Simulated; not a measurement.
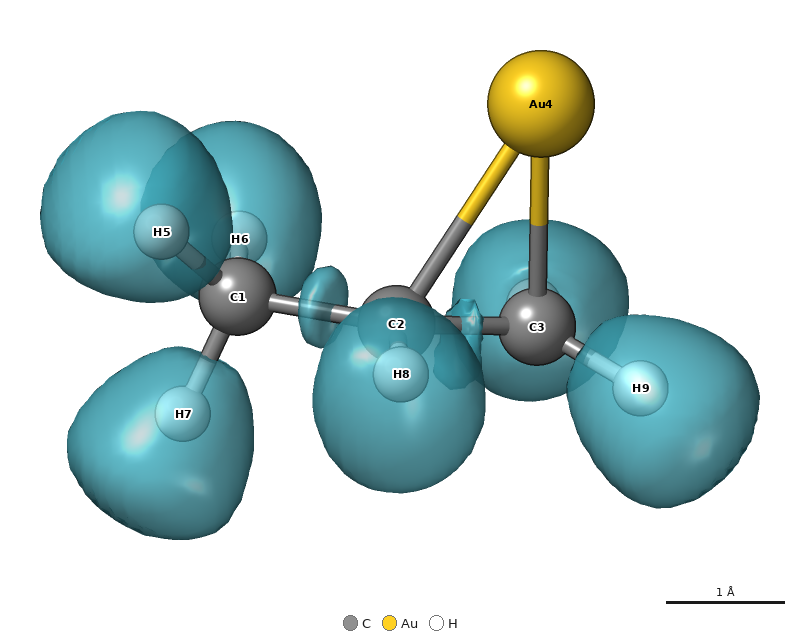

The picture shows: C3H6Au (charge +1). Isosurface of the electron localisation function at 0.9 (cyan), seen from one side. Only the valence region is drawn (cores and ρ < 0.01 e/Å³ removed).

Geometry: PBE0-D3(BJ)/def2-SVP; core potentials replace the inner electrons of Au.

Method: isolated molecule in a Gaussian basis; Kohn-Sham density functional theory, functional PBE0.

```yaml
atoms:
  - { symbol: C, position_ang: [0.1899, -0.4812, 1.9836] }
  - { symbol: C, position_ang: [0.3747, -1.8101, 2.6148] }
  - { symbol: C, position_ang: [-0.1796, -3.0153, 2.1389] }
  - { symbol: Au, position_ang: [1.8616, -3.1235, 1.5474] }
  - { symbol: H, position_ang: [1.0839, 0.1511, 2.0824] }
  - { symbol: H, position_ang: [-0.1267, -0.5356, 0.9337] }
  - { symbol: H, position_ang: [-0.6050, 0.0301, 2.5592] }
  - { symbol: H, position_ang: [0.7590, -1.8106, 3.6452] }
  - { symbol: H, position_ang: [-0.3129, -3.8630, 2.8223] }
  - { symbol: H, position_ang: [-0.7940, -3.0145, 1.2296] }
```

### What do the ELF domains correspond to?

At this value the surface marks out two regions between bonded C–C atoms (shared pairs) and six regions around hydrogen nuclei. Profiles from the grid: C–C (1.41 Å): the ELF peaks at about 0.95 between the atoms, as expected for a covalent bond. C–Au (2.13 Å): the ELF peaks at about 0.65 in the valence shell of C, 0.6 Å from its nucleus, and is about 0.30 at the midpoint.

Run time: the run behind this (10 atoms in its input) took 6.9 s of wall time on 2 threads of Intel Xeon at 2.7 GHz. The command was `dft run input.yaml --threads 2 --pin off --max-ram 4350MiB --events-out events.jsonl --progress --plain --runs-dir runs`. The host was shared, and the program was a development build.
